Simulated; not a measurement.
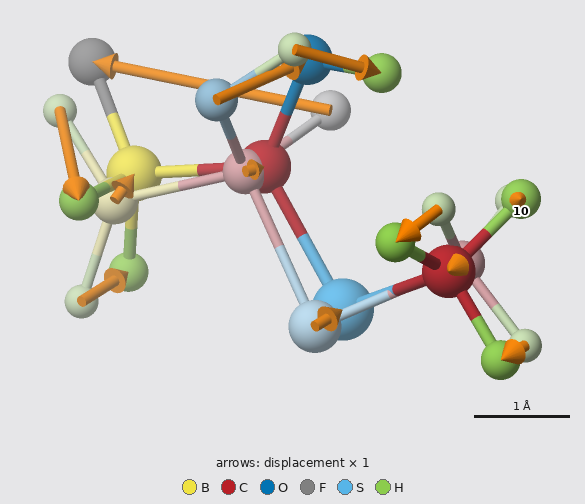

A relaxation of C$_{2}$H$_{6}$BFOS (coarse preliminary run). The starting structure is drawn faded, the final one solid; orange arrows show the displacements, at their true length. The two geometries are superimposed by the best rigid fit.

Style: ball-and-stick. Shown at a tilt.

The start comes from a force field.

Level of theory: RKS PBE-D4/def2-SVP.

The input:
```yaml
crystal:
  periodic: [false, false, false]
  atoms:
    - {symbol: B, position_ang: [-0.956200, -1.812500, -0.948800]}
    - {symbol: C, position_ang: [-0.552800, -0.440200, -0.221200]}
    - {symbol: O, position_ang: [-0.952800, -0.532800, 1.115300]}
    - {symbol: F, position_ang: [-1.109000, 0.643900, -0.837900]}
    - {symbol: S, position_ang: [1.269800, -0.277800, -0.388100]}
    - {symbol: C, position_ang: [1.404500, 1.375200, 0.433300]}
    - {symbol: H, position_ang: [-0.191400, -2.470000, -1.488300]}
    - {symbol: H, position_ang: [-2.110200, -2.044300, -0.992600]}
    - {symbol: H, position_ang: [-1.078100, 0.404000, 1.501100]}
    - {symbol: H, position_ang: [0.753900, 2.102400, -0.045900]}
    - {symbol: H, position_ang: [1.124700, 1.282200, 1.528700]}
    - {symbol: H, position_ang: [2.474700, 1.714800, 0.378400]}
basis:
  gaussian: {orbitals: def2-SVP}
hamiltonian: {xc: pbe, dispersion: d4}
relax: {f_tol: 0.03, max_steps: 200}
```

Command:
```bash
dft run in.yaml --threads 4 --pin off --events-out ev --progress --plain --max-ram 10444MiB
```

Which element moves most?

Fluorine: up to 2.66 Å, against 1.67 Å for hydrogen.

Describe the change and its energy.

Over 32 accepted moves (36 points after the start) the energy falls by 155.1 kJ/mol. The largest force component goes from 1.6 to 0.021 eV/Å. The line search rejected the trial steps at points 5, 8, 12, 33 of the run, counted from 0. The largest move after the best rigid fit is that of F4, 2.66 Å. By element the largest moves are F 2.66 Å, H 1.67 Å, O 1.29 Å, S 0.44 Å, C 0.39 Å, B 0.38 Å. Among the contacts that change: C2–F4 1.366 → 2.524 Å, B1–F4 2.464 → 1.388 Å, B1–H8 1.178 → 1.279 Å, C2–S5 1.837 → 1.737 Å. New bonds form: B1–F4 (2.46 → 1.39 Å). Bonds break: C2–F4 (1.37 → 2.52 Å). Bond angles that change, for instance: C2–B1–H8 115.6° → 88.9°, H7–B1–H8 121.6° → 105.4°, B1–C2–O3 107.7° → 122.0°.

The run behind this (12 atoms in its input) needed 64 s on 4 threads of Arm Neoverse V1. The host was shared, and the program was a development build.
